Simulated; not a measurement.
# W/SiC/W, plane by plane

A film of SiC between W on both sides, with empty space beyond the electrodes. The atoms were relaxed with PBE.

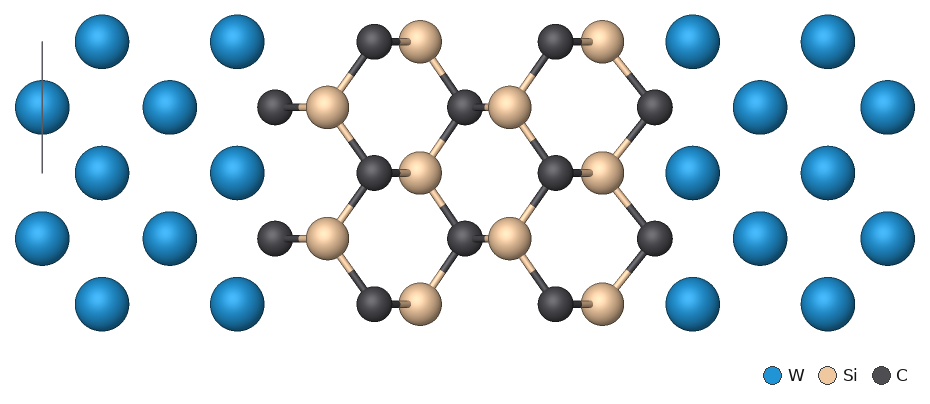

SiC has the zinc-blende structure here. Left to right the picture shows four planes of W, nine planes that each hold Si or C, and four planes of W. From its first to its last plane the SiC film measures 9.07 Å. On both sides the electrode's nearest plane stands 0.90 Å away. To share one net in the plane, the materials are stretched (+) or compressed (−) along the interface: W by −1.1 % and SiC by +1.2 %.

| plane | atoms | distance to the next (Å) |
| --- | --- | --- |
| 1 | 1 W | 1.43 |
| 2 | 1 W | 1.62 |
| 3 | 1 W | 1.61 |
| 4 | 1 W | 0.90 |
| 5 | 1 C | 1.25 |
| 6 | 1 Si | 1.12 |
| 7 | 1 C | 1.09 |
| 8 | 1 Si | 1.07 |
| 9 | 1 C | 1.07 |
| 10 | 1 Si | 1.09 |
| 11 | 1 C | 1.12 |
| 12 | 1 Si | 1.25 |
| 13 | 1 C | 0.90 |
| 14 | 1 W | 1.61 |
| 15 | 1 W | 1.62 |
| 16 | 1 W | 1.43 |
| 17 | 1 W |  |

Measured cost: 83 s on 4 threads of Arm Neoverse V2, shared host (relaxation of atoms, PBE, Si4W8C5, 17 atoms, k-mesh 8×8×1, cutoff 420 eV).
